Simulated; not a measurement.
**Single-point calculation, with input and output: GaAs**

GaAs (slab, 4 atoms in the cell), computed with DFT PBE+D3(BJ), scalar-relativistic, plane waves, PAW, PAW set soft_1, no spin polarisation.

Figures and captions count atoms from 1; the log counts them from 0 in places.

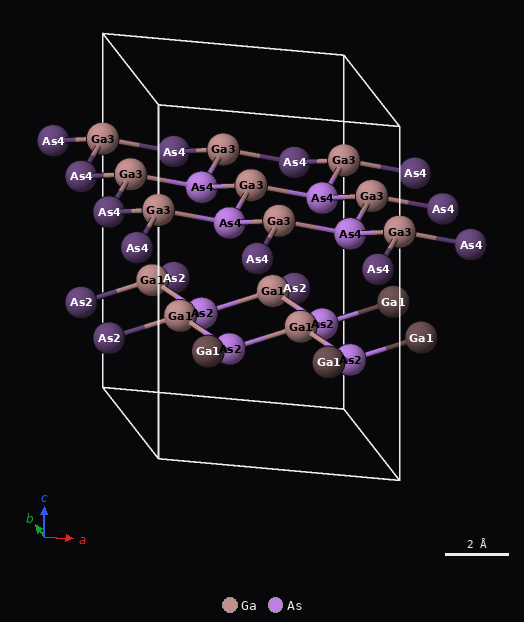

**Figure 1.** The input geometry (ball-and-stick view of the 2 × 2 repeat of the cell, with the vacuum cut short, seen slightly off an axis; neighbours outside the cell are drawn fainter; atoms are numbered from 1 in the order of the input). An atom can appear more than once, as a periodic image. Near neighbours in the periodic cell (some may lie outside the picture): Ga has 3 As at 2.40 Å; As has 3 Ga at 2.40 Å.

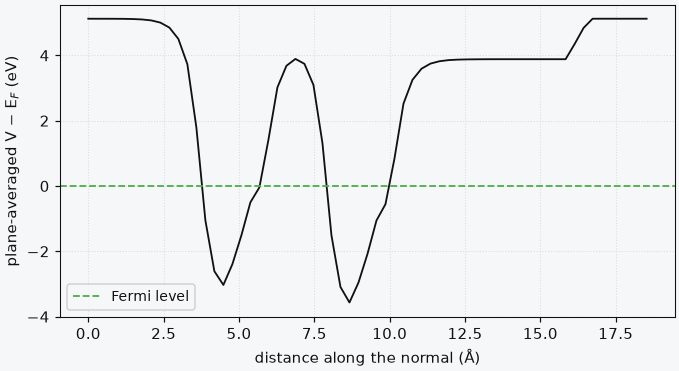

**Figure 2.** Plane average of the electrostatic potential energy of an electron across the cell, from the Fermi level. The vacuum level lies 3.88 eV above the Fermi level on the upper side and 5.12 eV on the lower.

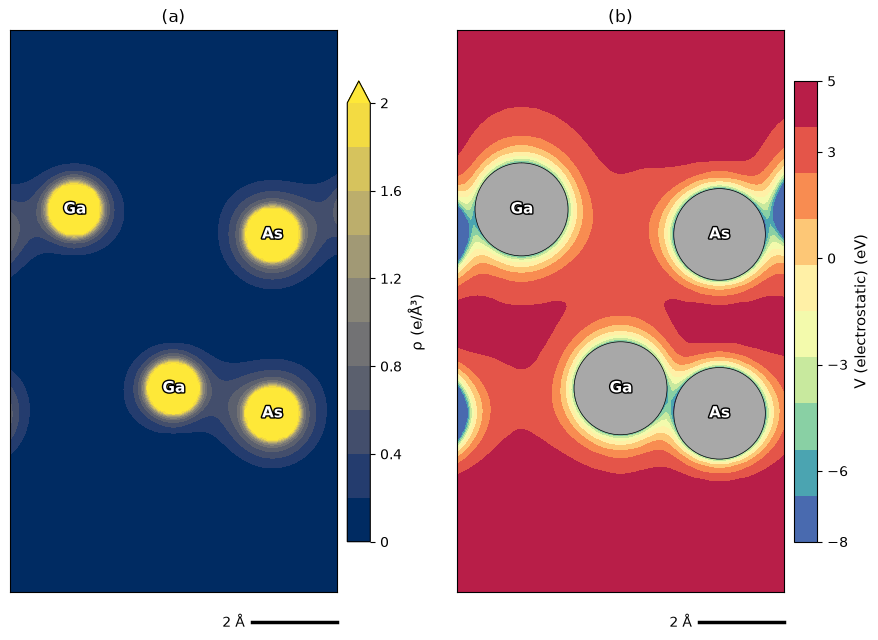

**Figure 3.** (a) valence electron density; (b) electrostatic potential (local pseudopotential plus Hartree) felt by an electron on the (110) plane of the calculation cell, a cut from vacuum to vacuum. Grey discs, where drawn, cover atomic cores. The section cuts through Ga and As sites. Ga–As (2.40 Å): ρ at the midpoint is about 0.53 e/Å³. The density dies away to nearly zero in the vacuum. Core electrons are frozen (PAW), so the fields are smoothed inside the atomic spheres.

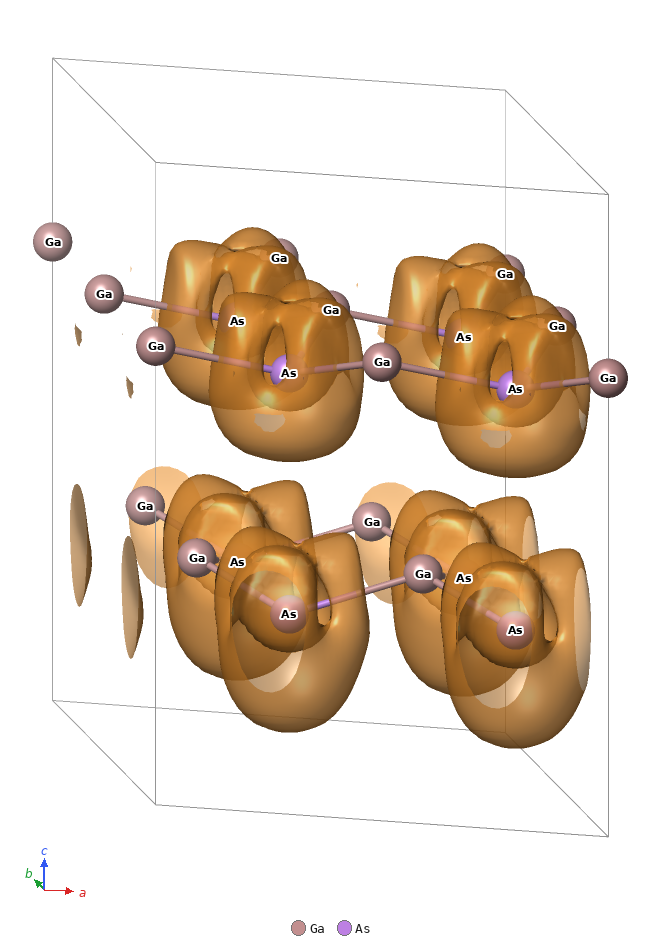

**Figure 4.** Isosurface of the electron localisation function at 0.6 (orange), seen slightly off an axis. Core shells and regions of very low density are left out. Sticks mark near contacts. Values along the shortest contacts: Ga–As (2.40 Å): the ELF is about 0.70 at the midpoint.

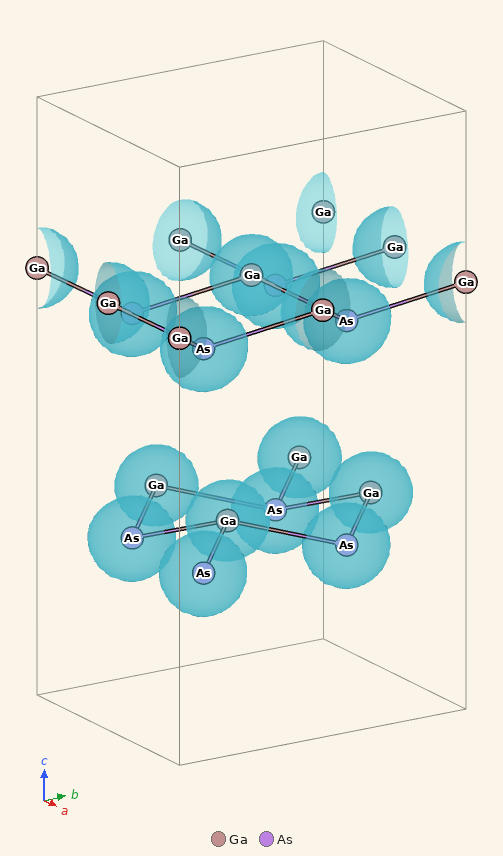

**Figure 5.** Isosurface of the valence electron density at 0.8 e/Å³ (cyan), seen slightly off an axis. Sticks mark near contacts. At this value the density breaks into separate islands; it holds about 70 % of the electrons treated as valence (semicore included). It is pinched off along the Ga–As (2.40 Å) contacts. On the grid the lowest density along these lines, outside the cores, is 0.51 e/Å³ (Ga–As, 2.40 Å).

The input and output of the run follow.

**The input**
```yaml
crystal:
  lattice:
    - [4.0241507464, 0.0, 0.0]
    - [-2.0120753732, 3.4850167751, 0.0]
    - [0.0, 0.0, 18.675206461]
  atoms:
    - { symbol: Ga, position: [0.3333333333, 0.6666666667, 0.2724255414] }
    - { symbol: As, position: [0.6666666667, 0.3333333333, 0.2409611915] }
    - { symbol: Ga, position: [1.0, 0.0, 0.4971943138] }
    - { symbol: As, position: [0.6666666667, 0.3333333333, 0.4657299639] }
basis:
  ecutwfc: 420
kpoints:
  mp_grid: { grid: [9, 9, 1] }
hamiltonian:
  xc: pbe
  pseudopotentials: { kind: paw, paw: { folder: soft_1 } }
  dispersion: d3bj
scf:
  occupations: { method: gaussian, width: 0.05 }
output:
  forces: true
  eigenvalues: true
  write_density: true
  write_potential: true
  elf: true
  volumetric_format: npy
efield:
  axis: 3
  dipole_correction: true
  ramp_width: 0.04
```

Launched with:
```bash
dft run input.yaml --threads 1 --pin off --max-ram 3072MiB --backend cpu --events-out ev --progress --plain --runs-dir out
```

**Output**
```
Engine: dft, aarch64-unknown-linux-gnu
Pseudopotentials: kind: paw
Pseudopotential: Ga, paw, valence charge 13, recommended cutoff 420 eV (normal), [file]
Pseudopotential: As, paw, valence charge 15, recommended cutoff 420 eV (normal), [file]
Functional definition: PBE
  parameter kappa = 0.804
  parameter beta = 0.06672455060314922
  exchange = pbe_x(kappa = kappa, mu = beta*pi^2/3)
  correlation = pbe_c(beta = beta)
Crystal: 4 atoms, lattice volume = 261.905 Å³
Basis set: ecut = 420 eV, 5151 PW (Γ), exchange–correlation on 54×54×250 points (8 copies of the dense FFT grid, shifted against one another)
Bands: 34, of which v1, the nominal top of the filled ones, is band 28 counted from 1 (27 counted from 0)
Symmetry: 6 space group operations
Space group: P3m1 (ITA 156), of the structure as read, at distance tolerance 6.4e-5 Å
k-points: 12 of 81 (time reversal used)
Non-local potential: Ga, projectors of the file, l = 0: 2, l = 1: 2, l = 2: 3, l = 3: 1
Non-local potential: As, projectors of the file, l = 0: 2, l = 1: 2, l = 2: 3, l = 3: 1
PAW form: soft (Blöchl's): semilocal exchange-correlation on the pseudo side does not see the compensation charge
PAW one-centre angular grid: Ga, 590 points (default); XC on 64 Gauss nodes
PAW one-centre angular grid: As, 590 points (default); XC on 64 Gauss nodes
Initial density: superposition of atomic densities (neutral atoms: chi_scale 0, normalization atom)
Initial wavefunctions: pseudopotential atomic-orbital guess
Functional: x = pbe(κ = 0.804, μ = 0.2195149727645171), c = pbe(β = 0.06672455060314922)
SCF iter   1: F=—  HF=-17279.375701 eV  |F-HF|=—  |Δ(HF+E_count)|=         —  Δρ=2.32e-2  dr2=2.27e0  ethr=3.10e-3  p=0.000 e·Å  D=5.16e-6 V/Å  ΔV_dip=-0.00 eV  dr2_dipole=1.89e-1  V_vac-E_F(+/−)=5.82/5.82 eV  ⟨swp⟩=6.8  Hψ=1845  notcnv=0
efield: sawtooth ramp at fractional position 0.8491 (placed from the atoms, in the widest stretch of the axis that holds none; the zero of the levels goes with the place), width 0.0400; the density the first Hamiltonian is built on has a dipole p = 0.000 e·Å; the dipole correction subtracts the counter field D = 5.16e-6 V/Å, which shifts the + side's vacuum level by -0.00 eV against the − side's; the planar-averaged density in the ramp window peaks in size at 3.1e-6 e/Å³
preconditioner: auto → Resta (q_TF=auto, 2.110 Å⁻¹)  ε∞=2.0  [insulator: Δε(μ)=0.885 eV  Ē_g=13.657 eV  σ=0.050 eV  W_gap=1.00  n_scr=54 (ndim 8)  ℏωp=13.8 eV  f_vac=0.547  D(μ)=0.00/eV (n_scr^D=0)  ε∞_Penn≈2.0  vacuum switching on, ρ_ref=1.4e-2 e/Å³]
SCF iter   2: F=—  HF=-17278.946325 eV  |F-HF|=—  |Δ(HF+E_count)|=   4.29e-1  Δρ=1.16e-2  dr2=6.80e-1  ethr=3.10e-3  p=0.204 e·Å  D=1.41e-1 V/Å  ΔV_dip=-2.63 eV  dr2_dipole=2.50e-1  V_vac-E_F(+/−)=3.57/6.19 eV  ⟨swp⟩=3.7  Hψ=762  notcnv=0  defer=21
preconditioner: auto → LDOS  [insulator: Δε(μ)=0.279 eV  Ē_g=13.943 eV  σ=0.050 eV  W_gap=0.50  n_scr=54 (ndim 8)  ℏωp=13.8 eV  f_vac=0.553  D(μ)=0.56/eV (n_scr^D=2)  ε∞_Penn≈2.0  β→1.0]
SCF iter   3: F=—  HF=-17278.834321 eV  |F-HF|=—  |Δ(HF+E_count)|=   1.12e-1  Δρ=3.55e-3  dr2=4.71e-2  ethr=1.21e-3  p=0.103 e·Å  D=7.09e-2 V/Å  ΔV_dip=-1.32 eV  dr2_dipole=5.94e-4  V_vac-E_F(+/−)=4.03/5.35 eV  ⟨swp⟩=3.7  Hψ=835  notcnv=0  defer=21
SCF iter   4: F=—  HF=-17278.838413 eV  |F-HF|=—  |Δ(HF+E_count)|=   4.09e-3  Δρ=2.04e-3  dr2=5.15e-2  ethr=8.42e-5  p=0.110 e·Å  D=7.62e-2 V/Å  ΔV_dip=-1.42 eV  dr2_dipole=2.40e-3  V_vac-E_F(+/−)=3.73/5.16 eV  ⟨swp⟩=3.2  Hψ=841  notcnv=0  defer=21
SCF iter   5: F=—  HF=-17278.829716 eV  |F-HF|=—  |Δ(HF+E_count)|=   8.70e-3  Δρ=8.45e-4  dr2=5.71e-3  ethr=8.42e-5  p=0.103 e·Å  D=7.10e-2 V/Å  ΔV_dip=-1.33 eV  dr2_dipole=7.42e-4  V_vac-E_F(+/−)=3.90/5.23 eV  ⟨swp⟩=2.9  Hψ=526  notcnv=0  defer=21
SCF iter   6: F=—  HF=-17278.828573 eV  |F-HF|=—  |Δ(HF+E_count)|=   1.14e-3  Δρ=2.52e-4  dr2=5.46e-4  ethr=1.02e-5  p=0.099 e·Å  D=6.87e-2 V/Å  ΔV_dip=-1.28 eV  dr2_dipole=1.47e-4  V_vac-E_F(+/−)=3.88/5.16 eV  ⟨swp⟩=2.0  Hψ=449  notcnv=0  defer=21
SCF iter   7: F=—  HF=-17278.828493 eV  |F-HF|=—  |Δ(HF+E_count)|=   8.02e-5  Δρ=7.89e-5  dr2=4.12e-5  ethr=9.74e-7  p=0.097 e·Å  D=6.70e-2 V/Å  ΔV_dip=-1.25 eV  dr2_dipole=1.37e-5  V_vac-E_F(+/−)=3.88/5.13 eV  ⟨swp⟩=2.2  Hψ=487  notcnv=0  defer=21
SCF iter   8: F=—  HF=-17278.828450 eV  |F-HF|=—  |Δ(HF+E_count)|=   4.31e-5  Δρ=2.02e-5  dr2=1.64e-6  ethr=7.36e-8  p=0.096 e·Å  D=6.65e-2 V/Å  ΔV_dip=-1.24 eV  dr2_dipole=5.39e-7  V_vac-E_F(+/−)=3.88/5.12 eV  ⟨swp⟩=2.0  Hψ=624  notcnv=0  defer=21
SCF iter   9: F=-17278.828450 eV  HF=-17278.828450 eV  |F-HF|=3.44e-8  |Δ(HF+E_count)|=   1.29e-7  Δρ=5.60e-6  dr2=9.43e-8  ethr=1.79e-10  p=0.096 e·Å  D=6.63e-2 V/Å  ΔV_dip=-1.24 eV  dr2_dipole=3.11e-9  V_vac-E_F(+/−)=3.88/5.12 eV  ⟨swp⟩=15.9  Hψ=3413  notcnv=0
SCF 1 converged in 9 iterations: F = -17278.828450 eV  dr2 = 9.43e-8
  greatest PAW one-centre occupation: 0.999 electrons in one spin orbital (limit 2), on the As atom at site 1 (counted from 0), in its partial waves of l = 2
WARN: The input density's exchange-correlation potential varies sharply where the density is thin. Do not read a vacuum level from v_tot or v_xc, or from such a field of the output density. On a cell that repeats whose density bears no net charge and no dipole along the vacuum's axis use v_es (v_loc + v_h of the components); under efield.dipole_correction with no amplitude use v_es + v_field, which holds any external_charges[].barrier, or the levels of the report's work_function block, which leave it out; under a non-zero efield.amplitude the vacuum is tilted and has no level; on a cell that repeats and bears such a dipole with no correction it is tilted too, and efield.dipole_correction with no amplitude gives each side of its ramp a level where efield: is served; in a cell that repeats whose density bears a net charge (total_charge, or a fill off its count) it is curved and has none; of a slab under crystal.periodic whose density bears no net charge use v_es, which has a level on each side, short of where the two are joined; of another it falls or rises all the way out and has none; of a slab beside external_charges read slab_vacuum_level instead, which it has where they leave it neutral. The grid or the basis barely resolves most such structure, and the values can differ between equally converged runs; as a rule a tighter scf.convergence.dr2_threshold does not remove it. Where the density itself ripples (under the LDA too) a higher basis.ecutwfc lessens it. The files hold the spikes' plane waves up to the density's cutoff. Files: v_tot and the like, and their columns of v_z.tsv (output.write_potential); v_xc and the like, and their columns of v_comp_z.tsv (output.write_potential_components); where files of the output density stand in their place, no point of their own thin density is over the threshold below, and this is of outcome.potential() and, of a run that writes arrays (npy), the arrays of these names. Measured: with its Gaussian average of σ = 0.25 Å subtracted twice, the exchange-correlation potential is over 0.1 eV at 6 of the grid points where the equally averaged density (valence and model cores) is under 1e-3 e/Å³, and 0.100 eV at the most among them, at an averaged density of 5.9e-8 e/Å³. See output.write_potential in the manual, Limitations
SCF converged after 9 iterations
Free energy (F): -17278.828450 eV
Harris-Foulkes:  -17278.828450 eV  (|F-HF|=3.44e-8)
Internal energy: -17278.828450 eV  (E = F + TS)
E sigma→0 (E₀):  -17278.828450 eV
Fermi energy:    -0.145102 eV
Dipole field:    D = 0.066399 V/Å  (p = 0.096104 e·Å, saw-weighted, corrected)
Work function:   Φ+ = 3.8830 eV   Φ− = 5.1230 eV
Levels:          The Fermi level and band energies are counted from a zero that moves with the ramp; work functions are not
--- Per-component energies (eV) ---
  E_band       = -1095.631835
  E_kinetic    = 415.243078
  E_local      = -31029.315150  (includes V_loc(G=0)·N_el)
  E_nonlocal   = -975.843499
  E_hartree    = 15889.948677
  E_xc         = -265.599382
  E_vxc        = -256.538047  (∫ρ·V_xc dr)
  E_paw        = -8004.619945  (= ΣΔE_a)
  E_vpaw       = -1029.148742  (= ΣTr[D̂ρ^β])
  E_aug_tail   = -0.000435  (compensation charges beyond the density's cutoff)
  E_efield     = 0.003191  (sawtooth field / dipole correction)
  E_vefield    = 0.084413  (∫n·V_field dr)
  E_ewald      = 6692.087623
  E_disp       = -0.732608  (pairwise vdW)
  E_smearing   = -0.000000  (= −TS)
  E_closure    = 0.000000  (closes the sum)
  Σ components = -17278.828450   (vs F -17278.828450, Δ=0.00e0)
--- Forces (eV/Å), atoms counted from 1 ---
  atom   1  Ga     0.00000000    -0.00000000     0.05600532
  atom   2  As    -0.00000000    -0.00000000    -0.05117346
  atom   3  Ga    -0.00000000     0.00000000     0.07324037
  atom   4  As    -0.00000000     0.00000000    -0.07823773
  max |Σ_I F_I| component: 1.66e-4 eV/Å
--- Band table (eV; the first three rows and the last of 12) ---
  k-point 0: bands = ["-35.6623", "-35.6623", "-35.6321", "-35.6321", "-35.6303", "-35.1300", "-35.1300", "-35.0916", "-35.0916", "-35.0871", "-15.5650", "-15.4674", "-15.4674", "-15.4092", "-15.4092", "-15.0698", "-14.9699", "-14.9699", "-14.9094", "-14.9094", "-12.3023", "-11.7485", "-3.9415", "-2.8434", "-1.2517", "-1.2517", "-0.7127", "-0.7127", "0.0938", "0.6079", "2.2749", "3.7128", "3.8857", "3.8857"]
  k-point 1: bands = ["-35.6623", "-35.6621", "-35.6322", "-35.6321", "-35.6302", "-35.1300", "-35.1298", "-35.0917", "-35.0916", "-35.0870", "-15.5615", "-15.4711", "-15.4662", "-15.4108", "-15.4062", "-15.0660", "-14.9736", "-14.9689", "-14.9112", "-14.9062", "-12.1860", "-11.6326", "-3.9376", "-3.1377", "-2.2201", "-1.7064", "-1.4841", "-0.9430", "1.0538", "1.6347", "2.4177", "3.5491", "3.9190", "4.2561"]
  k-point 2: bands = ["-35.6624", "-35.6618", "-35.6323", "-35.6321", "-35.6300", "-35.1301", "-35.1295", "-35.0918", "-35.0916", "-35.0868", "-15.5543", "-15.4788", "-15.4639", "-15.4147", "-15.3977", "-15.0579", "-14.9819", "-14.9671", "-14.9155", "-14.8973", "-11.8522", "-11.3000", "-4.6910", "-4.1962", "-2.9021", "-1.9653", "-1.8445", "-1.4212", "1.4448", "2.0553", "2.4600", "3.2082", "4.2679", "4.8536"]
  k-point 11: bands = ["-35.6619", "-35.6617", "-35.6324", "-35.6323", "-35.6294", "-35.1296", "-35.1294", "-35.0919", "-35.0918", "-35.0862", "-15.5388", "-15.4893", "-15.4653", "-15.4199", "-15.3825", "-15.0388", "-14.9952", "-14.9692", "-14.9215", "-14.8814", "-10.5965", "-10.0484", "-7.0754", "-6.5580", "-4.3215", "-3.7808", "-1.4106", "-0.3876", "0.6427", "1.0739", "4.4977", "4.7154", "5.5439", "5.9742"]
```

**Summary**

| quantity | value |
| --- | --- |
| outcome | converged |
| electrons treated | 56 |
| free energy | −17278.8284 eV |
| work function, top face | 3.88 eV |
| work function, bottom face | 5.12 eV |
| Fermi energy | −0.145 eV |
| gap on the k-point mesh | 0.48 eV |
| work function (upper face) | 3.88 eV |
| largest force (length of the vector) | 0.078 eV/Å |
| hardware | 1 thread of Arm Neoverse V1, 24 GiB of memory available, shared host |
| wall time | 13 s |
| peak memory | 0.44 GiB |

Warnings of the run: the exchange-correlation potential is rough where the density is thin.
